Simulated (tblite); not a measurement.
Geometry relaxation of C₂H₇AlS

System: C₂H₇AlS, SMILES CC[S][AlH2].
Method: GFN2-xTB geometry optimisation, gas phase (tblite 0.8.0).

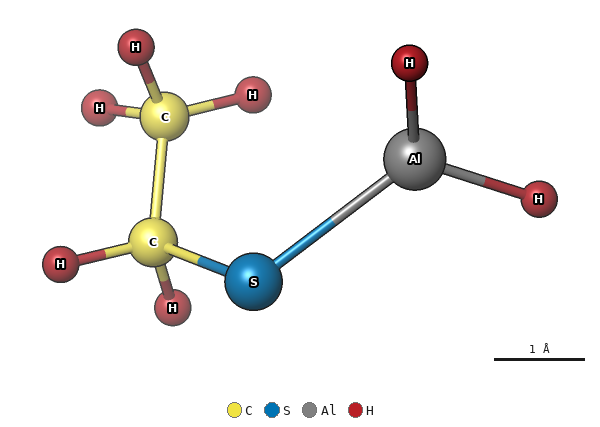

Figure 1. The structure as given in the input (ball-and-stick view, seen at a tilt). Sticks mark near contacts.

### Results in brief

- outcome: converged
- total energy: −331.7033 eV
- hardware: 1 CPU thread, shared host
- peak memory: 0.18 GiB

### The input
```
{"job": {"kind": "relax", "xc": "GFN2-xTB", "basis": "xTB"}, "charge": 0, "multiplicity": 1}
C     -1.174400     0.591700    -0.047400
C     -0.963400    -0.862800    -0.271500
S      0.718100    -1.441300     0.094100
Al     2.253000     0.226700     0.047900
H     -2.240700     0.793600    -0.355600
H     -0.562000     1.245800    -0.702400
H     -1.129100     0.928400     0.996400
H     -1.652900    -1.501500     0.335700
H     -1.143600    -1.150600    -1.326800
H      3.146700     0.453800    -1.251900
H      2.753900     0.718800     1.495300
```

The first line tells a small driver script what to run in tblite; the rest is the geometry in Å.

Launch command:
```bash
OMP_NUM_THREADS=1 python <driver script> task.json out
```

### Log
```
step      E/eV     max force
  0    -331.38660    2.207
  1    -331.49827    0.759
  2    -331.54681    0.693
  3    -331.58730    0.558
  4    -331.60677    0.499
  5    -331.61546    0.317
  6    -331.61932    0.164
  7    -331.62235    0.203
  8    -331.62511    0.178
  9    -331.62685    0.142
 10    -331.62781    0.089
 11    -331.62869    0.088
 12    -331.62993    0.109
 13    -331.63139    0.134
 14    -331.63282    0.133
 15    -331.63434    0.119
 16    -331.63641    0.159
 17    -331.63966    0.225
 18    -331.64448    0.246
 19    -331.64987    0.192
 20    -331.65430    0.156
 21    -331.65800    0.157
 22    -331.66223    0.228
 23    -331.66754    0.283
 24    -331.67307    0.266
 25    -331.67753    0.177
 26    -331.68016    0.125
 27    -331.68194    0.132
 28    -331.68380    0.151
 29    -331.68554    0.138
 30    -331.68706    0.105
 31    -331.68830    0.104
 32    -331.68937    0.109
 33    -331.69043    0.115
 34    -331.69151    0.113
 35    -331.69258    0.106
 36    -331.69353    0.087
 37    -331.69429    0.076
 38    -331.69490    0.078
 39    -331.69542    0.058
 40    -331.69578    0.053
 41    -331.69601    0.035
 42    -331.69618    0.032
 43    -331.69636    0.038
 44    -331.69662    0.058
 45    -331.69695    0.064
 46    -331.69733    0.055
 47    -331.69777    0.057
 48    -331.69827    0.063
 49    -331.69878    0.073
 50    -331.69921    0.059
 51    -331.69951    0.050
 52    -331.69971    0.042
 53    -331.69986    0.030
 54    -331.69998    0.032
 55    -331.70009    0.028
 56    -331.70017    0.026
 57    -331.70022    0.025
 58    -331.70027    0.022
 59    -331.70032    0.025
 60    -331.70041    0.032
 61    -331.70052    0.034
 62    -331.70063    0.030
 63    -331.70071    0.033
 64    -331.70079    0.031
 65    -331.70093    0.044
 66    -331.70113    0.054
 67    -331.70140    0.050
 68    -331.70165    0.050
 69    -331.70188    0.044
 70    -331.70212    0.050
 71    -331.70243    0.057
 72    -331.70272    0.051
 73    -331.70288    0.029
 74    -331.70296    0.019
 75    -331.70299    0.019
 76    -331.70303    0.022
 77    -331.70309    0.022
 78    -331.70317    0.020
 79    -331.70322    0.019
 80    -331.70325    0.014
 81    -331.70327    0.010
 82    -331.70328    0.007
```

### Trajectory as extended XYZ (Å, eV, eV/Å), 10 of the 83 frames kept, from step=0 to step=82
```
11
Properties=species:S:1:pos:R:3:forces:R:3 step=0 energy=-331.38660
C    -1.1744    0.5917   -0.0474   -1.7760   1.2360  -0.4360
C    -0.9634   -0.8628   -0.2715   -0.5170  -1.0730  -0.3880
S     0.7181   -1.4413    0.0941    1.1450   0.4120   0.2030
Al    2.2530    0.2267    0.0479   -0.0850  -0.7930   0.2880
H    -2.2407    0.7936   -0.3556    0.7600   0.0120   0.2080
H    -0.5620    1.2458   -0.7024    0.0590  -0.4580   0.4260
H    -1.1291    0.9284    0.9964    0.4290  -0.3130  -0.2560
H    -1.6529   -1.5015    0.3357    0.5530   0.5890  -0.2280
H    -1.1436   -1.1506   -1.3268    0.0270   0.3080   0.4160
H     3.1467    0.4538   -1.2519   -0.3590   0.0930   0.4260
H     2.7539    0.7188    1.4953   -0.2340  -0.0130  -0.6580
11
Properties=species:S:1:pos:R:3:forces:R:3 step=9 energy=-331.62685
C    -1.2290    0.6112   -0.0696    0.0580  -0.0310   0.0060
C    -0.9679   -0.8622   -0.2932   -0.0030   0.0340  -0.0010
S     0.7449   -1.4223    0.1140    0.1220  -0.0620   0.0380
Al    2.2748    0.1347    0.0740   -0.0740  -0.0180   0.0530
H    -2.2551    0.8400   -0.3552    0.0190   0.0390   0.0120
H    -0.5515    1.2141   -0.6804   -0.0010   0.0150   0.0180
H    -1.0885    0.8777    0.9774    0.0320  -0.0080  -0.0220
H    -1.5950   -1.4741    0.3522   -0.0680  -0.0010  -0.0340
H    -1.1355   -1.1363   -1.3321   -0.0370  -0.0220  -0.0200
H     3.0840    0.4774   -1.1884   -0.0260   0.0170  -0.0310
H     2.7243    0.7423    1.4153   -0.0210   0.0370  -0.0200
11
Properties=species:S:1:pos:R:3:forces:R:3 step=18 energy=-331.64448
C    -1.1648    0.6040   -0.0671    0.0950  -0.0370   0.0360
C    -0.9509   -0.8787   -0.3068   -0.1360   0.1580  -0.0030
S     0.7275   -1.5048    0.1384    0.1850   0.0770   0.0470
Al    2.2048    0.1224    0.0942   -0.1840  -0.0340   0.1590
H    -2.1876    0.8724   -0.3252   -0.0240   0.0020   0.0040
H    -0.4892    1.2170   -0.6715    0.0580  -0.0990  -0.0330
H    -0.9936    0.8468    0.9819    0.0000  -0.0110  -0.0040
H    -1.6388   -1.4569    0.3057    0.0140  -0.0600   0.1110
H    -1.1231   -1.1525   -1.3435    0.0530   0.0680  -0.1300
H     2.9599    0.4975   -1.1794    0.0330   0.0000  -0.1590
H     2.6613    0.8356    1.3873   -0.0950  -0.0640  -0.0290
11
Properties=species:S:1:pos:R:3:forces:R:3 step=27 energy=-331.68194
C    -1.0239    0.5838   -0.0473    0.0480   0.0190   0.0300
C    -0.9237   -0.9001   -0.3230   -0.0370   0.0890   0.0270
S     0.6991   -1.6140    0.2037    0.0600   0.0300  -0.0060
Al    2.0073    0.1497    0.1163   -0.0020  -0.0690   0.0690
H    -2.0269    0.9509   -0.2598    0.0010   0.0070  -0.0480
H    -0.3079    1.1276   -0.6762    0.0050   0.0610   0.0180
H    -0.7928    0.7912    0.9991    0.0080   0.0300   0.0250
H    -1.6737   -1.4473    0.2450    0.0020  -0.0590  -0.0130
H    -1.0510   -1.1035   -1.3845    0.0010  -0.0890   0.0170
H     2.6734    0.4999   -1.2205    0.0230   0.0420  -0.0770
H     2.4255    0.9644    1.3609   -0.1090  -0.0620  -0.0410
11
Properties=species:S:1:pos:R:3:forces:R:3 step=36 energy=-331.69353
C    -0.9818    0.5886   -0.0389    0.0320   0.0050   0.0130
C    -0.9064   -0.8998   -0.3143    0.0250   0.0640   0.0170
S     0.7025   -1.6493    0.2144    0.0240  -0.0180  -0.0140
Al    1.9738    0.1309    0.0898   -0.0640  -0.0090   0.0580
H    -1.9743    0.9771   -0.2650   -0.0020  -0.0260  -0.0280
H    -0.2516    1.1339   -0.6527    0.0030  -0.0350  -0.0290
H    -0.7545    0.8021    1.0077   -0.0290  -0.0470   0.0260
H    -1.6646   -1.4457    0.2472    0.0160   0.0400  -0.0140
H    -1.0245   -1.1161   -1.3755   -0.0410   0.0110   0.0360
H     2.6092    0.5235   -1.2538    0.0460   0.0240  -0.0210
H     2.2775    0.9575    1.3551   -0.0110  -0.0100  -0.0450
11
Properties=species:S:1:pos:R:3:forces:R:3 step=46 energy=-331.69733
C    -0.9593    0.5878   -0.0332   -0.0280   0.0160  -0.0080
C    -0.8984   -0.8990   -0.3062    0.0170  -0.0040  -0.0030
S     0.7103   -1.6721    0.1935   -0.0340  -0.0230  -0.0320
Al    1.9488    0.1271    0.0743    0.0140   0.0220   0.0480
H    -1.9450    0.9747   -0.2872   -0.0360   0.0260   0.0120
H    -0.2205    1.1290   -0.6409    0.0370  -0.0340   0.0190
H    -0.7582    0.7965    1.0195    0.0090   0.0010  -0.0050
H    -1.6557   -1.4308    0.2689    0.0150   0.0030  -0.0090
H    -1.0440   -1.1101   -1.3645   -0.0110  -0.0270   0.0160
H     2.6136    0.5386   -1.2486    0.0280   0.0050  -0.0420
H     2.2140    0.9610    1.3384   -0.0100   0.0140   0.0050
11
Properties=species:S:1:pos:R:3:forces:R:3 step=55 energy=-331.70009
C    -0.9594    0.5859   -0.0312   -0.0080  -0.0030  -0.0060
C    -0.9084   -0.9019   -0.3015    0.0100  -0.0160   0.0010
S     0.7194   -1.6722    0.1373   -0.0280   0.0010  -0.0030
Al    1.9536    0.1355    0.0672    0.0080   0.0180   0.0170
H    -1.9335    0.9892   -0.3074    0.0060   0.0050   0.0060
H    -0.1918    1.1081   -0.6209   -0.0130   0.0100  -0.0010
H    -0.7777    0.7954    1.0250    0.0180  -0.0130  -0.0090
H    -1.6436   -1.4341    0.3008    0.0040   0.0060   0.0020
H    -1.0918   -1.1204   -1.3525    0.0010   0.0000   0.0080
H     2.6610    0.5400   -1.2395    0.0140   0.0010  -0.0040
H     2.1775    0.9772    1.3367   -0.0120  -0.0080  -0.0110
11
Properties=species:S:1:pos:R:3:forces:R:3 step=64 energy=-331.70079
C    -0.9584    0.5844   -0.0335   -0.0020   0.0010   0.0020
C    -0.9134   -0.9032   -0.3032    0.0110  -0.0120  -0.0010
S     0.7191   -1.6674    0.1259   -0.0200  -0.0120  -0.0110
Al    1.9524    0.1423    0.0637    0.0160   0.0020   0.0080
H    -1.9335    0.9938   -0.2972    0.0060  -0.0070   0.0220
H    -0.1958    1.1088   -0.6282   -0.0080  -0.0080  -0.0100
H    -0.7598    0.7828    1.0218   -0.0040   0.0310  -0.0030
H    -1.6434   -1.4307    0.3099    0.0110  -0.0010  -0.0100
H    -1.1064   -1.1274   -1.3511    0.0000   0.0040   0.0030
H     2.6889    0.5368   -1.2319    0.0000   0.0010   0.0150
H     2.1559    0.9826    1.3377   -0.0100   0.0000  -0.0160
11
Properties=species:S:1:pos:R:3:forces:R:3 step=73 energy=-331.70288
C    -0.9603    0.5836   -0.0348    0.0020   0.0000   0.0000
C    -0.9265   -0.9050   -0.3013    0.0170   0.0010  -0.0040
S     0.7228   -1.6656    0.0594    0.0120   0.0040  -0.0090
Al    1.9636    0.1433    0.0545   -0.0180  -0.0100   0.0210
H    -1.9511    0.9879   -0.2393   -0.0070   0.0010   0.0000
H    -0.2365    1.1029   -0.6789   -0.0050   0.0100  -0.0010
H    -0.6998    0.7925    1.0050    0.0000   0.0070   0.0060
H    -1.6313   -1.4340    0.3383    0.0060   0.0020   0.0100
H    -1.1597   -1.1288   -1.3406   -0.0050  -0.0060  -0.0150
H     2.8106    0.5222   -1.1733   -0.0010  -0.0130  -0.0170
H     2.0736    1.0036    1.3250   -0.0010   0.0040   0.0100
11
Properties=species:S:1:pos:R:3:forces:R:3 step=82 energy=-331.70328
C    -0.9608    0.5849   -0.0360   -0.0010   0.0000  -0.0040
C    -0.9241   -0.9038   -0.3034    0.0020  -0.0010   0.0010
S     0.7266   -1.6659    0.0470    0.0000  -0.0010  -0.0010
Al    1.9638    0.1432    0.0609   -0.0020   0.0010   0.0030
H    -1.9560    0.9834   -0.2308   -0.0030   0.0020   0.0030
H    -0.2474    1.1091   -0.6870    0.0050   0.0040  -0.0030
H    -0.6916    0.7956    1.0016   -0.0020   0.0000   0.0000
H    -1.6238   -1.4328    0.3420    0.0000  -0.0020   0.0010
H    -1.1648   -1.1284   -1.3413    0.0010  -0.0010   0.0010
H     2.8159    0.5088   -1.1685    0.0000   0.0000  -0.0010
H     2.0678    1.0086    1.3295    0.0000  -0.0020  -0.0010
```

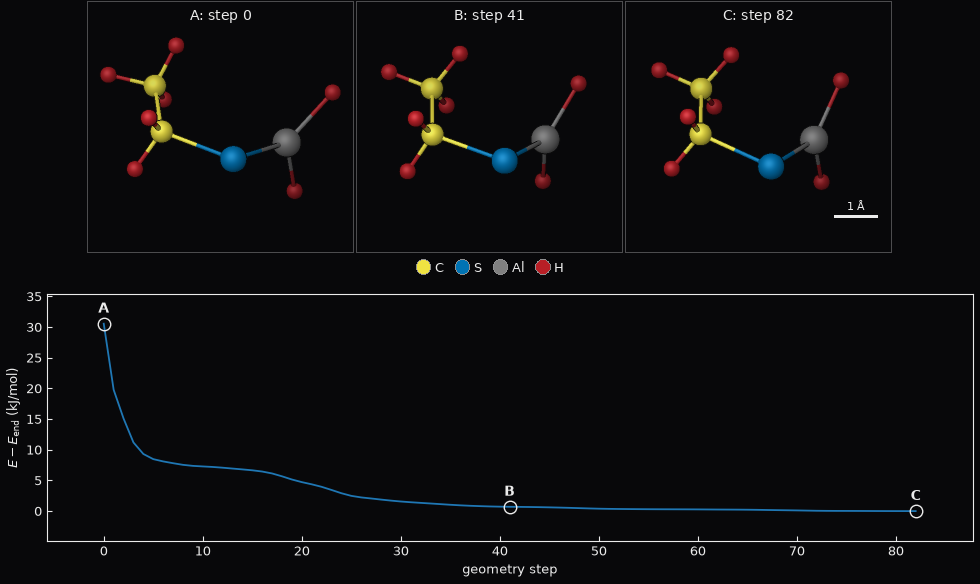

Figure 2. Frames of the relaxation (ball-and-stick view, seen at a tilt) above the curves, on which the letters mark them (steps are counted from 0).

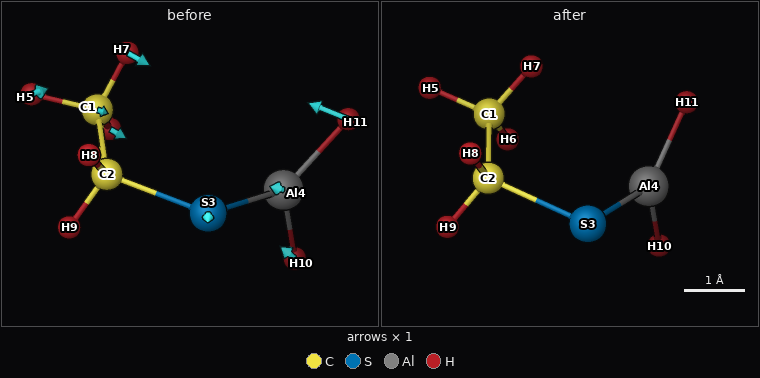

Figure 3. Before (left) and after (right) the relaxation, at one scale (ball-and-stick view, seen at a tilt). The teal arrows give the displacements, at true length. The largest move after the best rigid fit is that of H11, 0.76 Å. Largest moves by element: H 0.76 Å, Al 0.30 Å, S 0.23 Å, C 0.21 Å. Distances before and after: S3–Al4 2.267 → 2.192 Å, Al4–H11 1.609 → 1.539 Å, Al4–H10 1.594 → 1.540 Å, C1–H5 1.128 → 1.090 Å. Among the angles that change: C2–S3–Al4 112.9° → 99.5°, S3–Al4–H11 114.7° → 120.5°, C2–C1–H7 115.9° → 110.6°. The energy falls by 30.6 kJ/mol in 82 geometry steps. Largest force component: 1.8 eV/Å at the start, 0.005 eV/Å at the end. (Atoms are counted from 1 in the order of the input.)

Cost: the GFN2-xTB geometry optimisation behind this (11 atoms in its input) needed 0.35 s (wall time) on one thread of Arm Neoverse V1. The machine was shared with other jobs, which can slow a run.
